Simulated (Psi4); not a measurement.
# Run report: C$_{2}$H$_{5}$N, property calculation

The run: property calculation of C$_{2}$H$_{5}$N, SMILES C=NC. Method and program: SCAN/def2-QZVPPD, RKS (Psi4 1.11).

The geometry comes from this level: PBE0-D4/def2-TZVP.

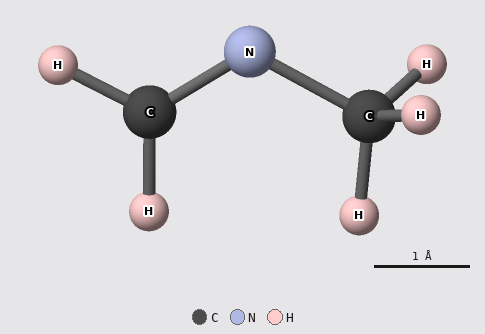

Figure 1. The structure (ball-and-stick view, seen at a tilt).

**Input file (input.in)**
```
memory 1600 mb

molecule geom {
  0 1
  C     -0.710300     0.748600    -0.789300
  N      0.446000     0.313400    -0.558400
  C      0.623700    -0.564000     0.568100
  H     -1.585200     0.492200    -0.173900
  H     -0.872600     1.413800    -1.636900
  H     -0.302900    -0.759200     1.127700
  H      1.036200    -1.514100     0.218000
  H      1.365100    -0.130600     1.244700
  units angstrom
  symmetry c1
}

set globals {
  puream               true
  scf_type             df
  dft_radial_points    99
  dft_spherical_points 590
}

energy_value, wavefunction = energy('scan/def2-QZVPPD', return_wfn=True)
oeprop(wavefunction, 'DIPOLE', 'QUADRUPOLE', 'MULLIKEN_CHARGES', 'LOWDIN_CHARGES')
```

Launch command:
```bash
psi4 -i input.in -o input.out -n 1
```

**The program's output**
```
Psi4 1.11 release

   => Loading Basis Set <=

    Name: DEF2-QZVPPD
    Role: ORBITAL
    Keyword: BASIS

         ---------------------------------------------------------
                                   SCF
                              RKS Reference
                        1 Threads,   1525 MiB Core
         ---------------------------------------------------------

  ==> Geometry <==

    Molecular point group: c1
    Full point group: C1

    Geometry (in Angstrom), charge = 0, multiplicity = 1:

       Center              X                  Y                   Z               Mass
    ------------   -----------------  -----------------  -----------------  -----------------
         C           -0.822839758267     0.606832910313    -0.564218189201    12.000000000000
         N            0.333460241733     0.171632910313    -0.333318189201    14.003074004430
         C            0.511160241733    -0.705767089687     0.793181810799    12.000000000000
         H           -1.697739758267     0.350432910313     0.051181810799     1.007825032230
         H           -0.985139758267     1.272032910313    -1.411818189201     1.007825032230
         H           -0.415439758267    -0.900967089687     1.352781810799     1.007825032230
         H            0.923660241733    -1.655867089687     0.443081810799     1.007825032230
         H            1.252560241733    -0.272367089687     1.469781810799     1.007825032230

  Running in c1 symmetry.

  Rotational constants: A =      1.79800  B =      0.35970  C =      0.31723 [cm^-1]
  Rotational constants: A =  53902.83137  B =  10783.61359  C =   9510.19516 [MHz]
  Nuclear repulsion =   72.513254301366899

  Charge       = 0
  Multiplicity = 1
  Electrons    = 24
  Nalpha       = 12
  Nbeta        = 12

  ==> Algorithm <==

  SCF Algorithm Type is DF.
  DIIS enabled.
  MOM disabled.
  Fractional occupation disabled.
  Guess Type is SAD.
  Energy threshold   = 1.00e-06
  Density threshold  = 1.00e-06
  Integral threshold = 1.00e-12

  ==> Primary Basis <==

  Basis Set: DEF2-QZVPPD
    Blend: DEF2-QZVPPD
    Number of shells: 112
    Number of basis functions: 354
    Number of Cartesian functions: 427
    Spherical Harmonics?: true
    Max angular momentum: 4

  ==> DFT Potential <==

   => LibXC <=

    Version 7.1.2

   => Composite Functional: SCAN <=

    Deriv               =              1
    GGA                 =           TRUE
    Meta                =           TRUE

    Exchange Hybrid     =          FALSE
    MP2 Hybrid          =          FALSE

   => Exchange Functionals <=

    1.0000   XC_MGGA_X_SCAN

   => Correlation Functionals <=

    1.0000   XC_MGGA_C_SCAN

   => LibXC Density Thresholds  <==

    XC_MGGA_C_SCAN:  1.00E-15
    XC_MGGA_X_SCAN:  1.00E-15

   => Molecular Quadrature <=

    Radial Scheme          =       TREUTLER
    Pruning Scheme         =           NONE
    Nuclear Scheme         =       TREUTLER

    Blocking Scheme        =         OCTREE
    BS radius alpha        =              1
    Pruning alpha          =              1
    Radial Points          =             99
    Spherical Points       =            590
    Total Points           =         447192
    Total Blocks           =           3198
    Max Points             =            256
    Max Functions          =            348
    Weights Tolerance      =       1.00E-15

   => Loading Basis Set <=

    Name: (DEF2-QZVPPD AUX)
    Role: JKFIT
    Keyword: DF_BASIS_SCF

  ==> Integral Setup <==

  DFHelper Memory: AOs need 0.316 GiB; user supplied 0.316 GiB.
  SCF_SUBTYPE=INCORE selected. In-core MEM_DF algorithm will be used.
  Using in-core AOs.

  ==> MemDFJK: Density-Fitted J/K Matrices <==

    J tasked:                   Yes
    K tasked:                    No
    wK tasked:                   No
    Memory [MiB]:               323
    Algorithm:                 Core
    Schwarz Cutoff:           1E-12
    Mask sparsity (%):       2.3253
    Fitting Condition:        1E-10

   => Auxiliary Basis Set <=

  Basis Set: (DEF2-QZVPPD AUX)
    Blend: DEF2-UNIVERSAL-JKFIT
    Number of shells: 105
    Number of basis functions: 317
    Number of Cartesian functions: 371
    Spherical Harmonics?: true
    Max angular momentum: 4

  Cached 8.3% of DFT collocation blocks in 0.758 [GiB].

  Minimum eigenvalue in the overlap matrix is 8.1834556039E-07.
  Reciprocal condition number of the overlap matrix is 6.2974411618E-08.
    Using symmetric orthogonalization.

  ==> Pre-Iterations <==

  SCF Guess: Superposition of Atomic Densities via on-the-fly atomic UHF (no occupation information).

   -------------------------
    Irrep   Nso     Nmo
   -------------------------
     A        354     354
   -------------------------
    Total     354     354
   -------------------------

  ==> Iterations <==

                           Total Energy        Delta E     RMS |[F,P]|

   @DF-RKS iter SAD:  -133.30830545566059   -1.33308e+02   0.00000e+00
   @DF-RKS iter   1:  -133.55365139084512   -2.45346e-01   2.45451e-03 ADIIS/DIIS
   @DF-RKS iter   2:  -132.79094456811856    7.62707e-01   4.03090e-03 ADIIS/DIIS
   @DF-RKS iter   3:  -133.84841851225434   -1.05747e+00   1.21822e-03 ADIIS/DIIS
   @DF-RKS iter   4:  -133.92615085070497   -7.77323e-02   3.71193e-04 ADIIS/DIIS
   @DF-RKS iter   5:  -133.93348863626628   -7.33779e-03   8.34205e-05 DIIS
   @DF-RKS iter   6:  -133.93380510699160   -3.16471e-04   4.29421e-05 DIIS
   @DF-RKS iter   7:  -133.93392187015323   -1.16763e-04   7.54026e-06 DIIS
   @DF-RKS iter   8:  -133.93392473604177   -2.86589e-06   2.08325e-06 DIIS
   @DF-RKS iter   9:  -133.93392496665467   -2.30613e-07   4.49362e-07 DIIS
  Energy and wave function converged.

  ==> Post-Iterations <==

   Electrons on quadrature grid:
      Ntotal   =   24.0000003193 ; deviation = 3.193e-07

    Orbital Energies [Eh]
    ---------------------

    Doubly Occupied:

       1A    -14.157988     2A    -10.072893     3A    -10.057237
       4A     -0.891056     5A     -0.678032     6A     -0.551964
       7A     -0.448641     8A     -0.431223     9A     -0.406695
      10A     -0.349579    11A     -0.284325    12A     -0.228267

    Virtual:

      13A     -0.043802    14A      0.019521    15A      0.046030
      16A      0.070587    17A      0.085980    18A      0.108498
      19A      0.110102    20A      0.121938    21A      0.123631
      22A      0.148981    23A      0.157607    24A      0.165191
      25A      0.188115    26A      0.193119    27A      0.204071
      28A      0.209730    29A      0.217855    30A      0.238653
      31A      0.267999    32A      0.273318    33A      0.283561
      34A      0.290813    35A      0.294954    36A      0.307111
      37A      0.310269    38A      0.323285    39A      0.323684
      40A      0.330929    41A      0.332727    42A      0.349615
      43A      0.359181    44A      0.364845    45A      0.386681
      46A      0.386755    47A      0.409005    48A      0.423052
      49A      0.427238    50A      0.437802    51A      0.444749
      52A      0.447592    53A      0.461778    54A      0.474944
      55A      0.478358    56A      0.503671    57A      0.516719
      58A      0.519966    59A      0.527546    60A      0.531227
      61A      0.548997    62A      0.565073    63A      0.584192
      64A      0.589617    65A      0.602903    66A      0.624642
      67A      0.642251    68A      0.678488    69A      0.690376
      70A      0.698055    71A      0.718298    72A      0.766942
      73A      0.767947    74A      0.795962    75A      0.807725
      76A      0.843620    77A      0.856280    78A      0.871370
      79A      0.899284    80A      0.901315    81A      0.907904
      82A      0.930422    83A      0.954639    84A      0.967317
      85A      0.979608    86A      0.999595    87A      1.047904
      88A      1.050639    89A      1.073582    90A      1.145473
      91A      1.155443    92A      1.160088    93A      1.182431
      94A      1.194934    95A      1.231751    96A      1.257610
      97A      1.269597    98A      1.294228    99A      1.304673
     100A      1.306437   101A      1.332898   102A      1.386750
     103A      1.428150   104A      1.442993   105A      1.480225
     106A      1.521462   107A      1.535474   108A      1.567449
     109A      1.627478   110A      1.696828   111A      1.703626
     112A      1.707457   113A      1.824531   114A      1.864410
     115A      1.901661   116A      1.938150   117A      1.952141
     118A      1.981205   119A      1.993211   120A      1.998135
     121A      2.004213   122A      2.053355   123A      2.054349
     124A      2.082489   125A      2.098475   126A      2.114109
     127A      2.140577   128A      2.161737   129A      2.181369
     130A      2.240149   131A      2.245067   132A      2.275985
     133A      2.282180   134A      2.300061   135A      2.339429
     136A      2.393360   137A      2.407797   138A      2.444809
     139A      2.466885   140A      2.468114   141A      2.487556
     142A      2.558737   143A      2.567724   144A      2.625339
     145A      2.686018   146A      2.718449   147A      2.753218
     148A      2.795666   149A      2.807616   150A      2.816700
     151A      2.837033   152A      2.845380   153A      2.874965
     154A      2.920840   155A      2.948727   156A      2.962225
     157A      3.004897   158A      3.021342   159A      3.052903
     160A      3.059876   161A      3.073314   162A      3.111300
     163A      3.139288   164A      3.159987   165A      3.217178
     166A      3.218121   167A      3.274387   168A      3.294931
     169A      3.344136   170A      3.371015   171A      3.407889
     172A      3.419150   173A      3.427688   174A      3.457744
     175A      3.474882   176A      3.532914   177A      3.569468
     178A      3.604346   179A      3.611826   180A      3.692773
     181A      3.698256   182A      3.773717   183A      3.777748
     184A      3.861515   185A      3.901644   186A      3.976098
     187A      3.996210   188A      4.013102   189A      4.049685
     190A      4.093570   191A      4.133570   192A      4.170316
     193A      4.277541   194A      4.319921   195A      4.337420
     196A      4.458422   197A      4.580481   198A      4.588260
     199A      4.602606   200A      4.872859   201A      5.303939
     202A      5.313140   203A      5.328070   204A      5.444110
     205A      5.500201   206A      5.537173   207A      5.538391
     208A      5.554505   209A      5.565870   210A      5.644292
     211A      5.714203   212A      5.715468   213A      5.798485
     214A      5.835555   215A      5.911244   216A      5.934807
     217A      5.963403   218A      5.977785   219A      6.019551
     220A      6.031025   221A      6.082376   222A      6.125547
     223A      6.129724   224A      6.133152   225A      6.172119
     226A      6.234139   227A      6.235025   228A      6.244243
     229A      6.285186   230A      6.295115   231A      6.366814
     232A      6.398310   233A      6.409773   234A      6.433330
     235A      6.452387   236A      6.486391   237A      6.531565
     238A      6.544452   239A      6.617400   240A      6.620622
     241A      6.641509   242A      6.688289   243A      6.766332
     244A      6.796935   245A      6.822545   246A      6.851000
     247A      6.853163   248A      6.921568   249A      6.936619
     250A      6.976133   251A      7.090006   252A      7.120822
     253A      7.228450   254A      7.306252   255A      7.366212
     256A      7.426983   257A      7.453127   258A      7.488614
     259A      7.568773   260A      7.579267   261A      7.619674
     262A      7.642851   263A      7.681480   264A      7.698787
     265A      7.721831   266A      7.746287   267A      7.752948
     268A      7.789428   269A      7.813275   270A      7.893012
     271A      7.902864   272A      7.971028   273A      7.971734
     274A      7.995922   275A      8.001282   276A      8.036429
     277A      8.077283   278A      8.106453   279A      8.186913
     280A      8.199206   281A      8.261557   282A      8.263715
     283A      8.297699   284A      8.325080   285A      8.362275
     286A      8.404151   287A      8.480852   288A      8.502291
     289A      8.520009   290A      8.547694   291A      8.564547
     292A      8.596836   293A      8.615227   294A      8.619407
     295A      8.648318   296A      8.665206   297A      8.689321
     298A      8.707848   299A      8.737333   300A      8.777291
     301A      8.829797   302A      8.847500   303A      8.915233
     304A      8.933800   305A      8.975762   306A      9.043427
     307A      9.148954   308A      9.150571   309A      9.164264
     310A      9.204722   311A      9.270108   312A      9.333741
     313A      9.386231   314A      9.428591   315A      9.515398
     316A      9.582098   317A      9.633161   318A      9.668519
     319A      9.824994   320A      9.904583   321A      9.913158
     322A     10.004987   323A     10.019545   324A     10.049994
     325A     10.113204   326A     10.149071   327A     10.155352
     328A     10.187299   329A     10.247427   330A     10.278583
     331A     10.329298   332A     10.331584   333A     10.416879
     334A     10.589193   335A     10.603030   336A     10.772991
     337A     10.811432   338A     11.133691   339A     11.273543
     340A     11.377802   341A     11.669296   342A     12.071603
     343A     12.291846   344A     12.401922   345A     12.597922
     346A     12.670342   347A     13.470209   348A     13.659223
     349A     28.925012   350A     29.168832   351A     37.990082
     352A    148.516066   353A    148.797316   354A    197.878311

    Final Occupation by Irrep:
              A
    DOCC [    12 ]
    NA   [    12 ]
    NB   [    12 ]

  @DF-RKS Final Energy:  -133.93392496665467

   => Energetics <=

    Nuclear Repulsion Energy =             72.5132543013668993
    One-Electron Energy =                -322.9952913485831232
    Two-Electron Energy =                 136.0874364743611693
    DFT Exchange-Correlation Energy =     -19.5393243937995926
    Empirical Dispersion Energy =           0.0000000000000000
    VV10 Nonlocal Energy =                  0.0000000000000000
    Total Energy =                       -133.9339249666546721

Computation Completed

Properties will be evaluated at   0.000000,   0.000000,   0.000000 [a0]

Properties computed using the SCF density matrix

 Multipole Moments:

 ------------------------------------------------------------------------------------
     Multipole            Electronic (a.u.)      Nuclear  (a.u.)        Total (a.u.)
 ------------------------------------------------------------------------------------

 L = 1.  Multiply by 2.5417464519 to convert [e a0] to [Debye]
 Dipole X            :          0.4006518           -0.8654080           -0.4647562
 Dipole Y            :          0.9972641           -1.1317762           -0.1345120
 Dipole Z            :         -1.4641909            1.7868560            0.3226651
 Magnitude           :                                                    0.5815536

 ------------------------------------------------------------------------------------

	total time  =        276 seconds =       4.60 minutes

Properties will be evaluated at   0.000000,   0.000000,   0.000000 [a0]
OEProp: No title given, name of density matrix used for the following properties is 'SCF density'

 Multipole Moments:

 ------------------------------------------------------------------------------------
     Multipole            Electronic (a.u.)      Nuclear  (a.u.)        Total (a.u.)
 ------------------------------------------------------------------------------------

 L = 1.  Multiply by 2.5417464519 to convert [e a0] to [Debye]
 Dipole X            :          0.4006518           -0.8654080           -0.4647562
 Dipole Y            :          0.9972641           -1.1317762           -0.1345120
 Dipole Z            :         -1.4641909            1.7868560            0.3226651
 Magnitude           :                                                    0.5815536

 L = 2.  Multiply by 1.3450342976 to convert [e a0^2] to [Debye ang]
 Quadrupole XX       :        -60.1365612           45.9093835          -14.2271778
 Quadrupole XY       :         27.8291246          -28.9409092           -1.1117846
 Quadrupole XZ       :        -25.1952142           26.5415081            1.3462939
 Quadrupole YY       :        -52.5169376           38.4711438          -14.0457938
 Quadrupole YZ       :         34.9436764          -35.5119020           -0.5682256
 Quadrupole ZZ       :        -59.5279689           45.1562336          -14.3717353
 Traceless XX        :         -2.7427387            2.7304632           -0.0122755
 Traceless YY        :          4.8768850           -4.7077765            0.1691085
 Traceless ZZ        :         -2.1341463            1.9773133           -0.1568330

 ------------------------------------------------------------------------------------
  Mulliken Charges: (a.u.)
   Center  Symbol    Alpha    Beta     Spin     Total
       1     C     2.98785  2.98785  0.00000  0.02430
       2     N     3.71332  3.71332  0.00000 -0.42664
       3     C     3.43269  3.43269  0.00000 -0.86537
       4     H     0.41495  0.41495  0.00000  0.17010
       5     H     0.48721  0.48721  0.00000  0.02557
       6     H     0.21801  0.21801  0.00000  0.56398
       7     H     0.37273  0.37273  0.00000  0.25455
       8     H     0.37324  0.37324  0.00000  0.25352

   Total alpha = 12.00000, Total beta = 12.00000, Total charge = -0.00000

  Lowdin Charges: (a.u.)
   Center  Symbol    Alpha    Beta     Spin     Total
       1     C     2.93926  2.93926  0.00000  0.12148
       2     N     3.42640  3.42640  0.00000  0.14720
       3     C     2.91587  2.91587  0.00000  0.16827
       4     H     0.54819  0.54819  0.00000 -0.09638
       5     H     0.55152  0.55152  0.00000 -0.10303
       6     H     0.54261  0.54261  0.00000 -0.08523
       7     H     0.53804  0.53804  0.00000 -0.07607
       8     H     0.53812  0.53812  0.00000 -0.07623

  Total alpha = 12.00000, Total beta = 12.00000, Total charge = -0.00000

    Psi4 run time: 0:04:35.58
```

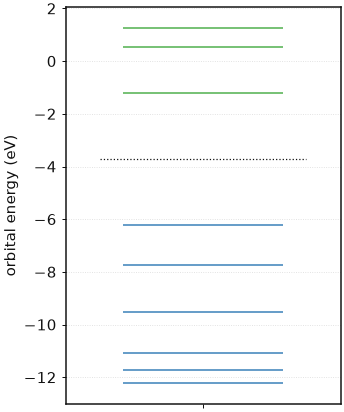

Figure 2. Orbital energies near the frontier; the dotted line parts filled from empty levels, and levels within 0.02 eV of each other stand side by side. Highest filled −6.21 eV, lowest empty −1.19 eV, 5.02 eV apart.

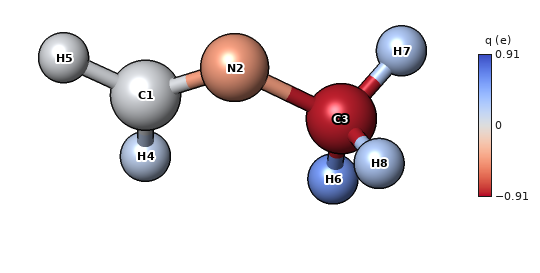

Figure 3. Mulliken charges, as the colour of each atom (ball-and-stick view, seen at a tilt; atoms are numbered from 1 in the order of the input). By element: C −0.87 to +0.02, N −0.43 and H +0.03 to +0.56 e.

**Results in brief**

- outcome: converged
- total energy: −133.933925 hartree
- basis functions: 354
- HOMO: −6.21 eV
- LUMO: −1.19 eV
- dipole moment: 1.48 D
- hardware: 1 thread of Intel Xeon @ 2.50GHz (Skylake/Cascade Lake), 64 GiB of memory available, shared host
- wall time: 4.6 min
- peak memory: 1.3 GiB
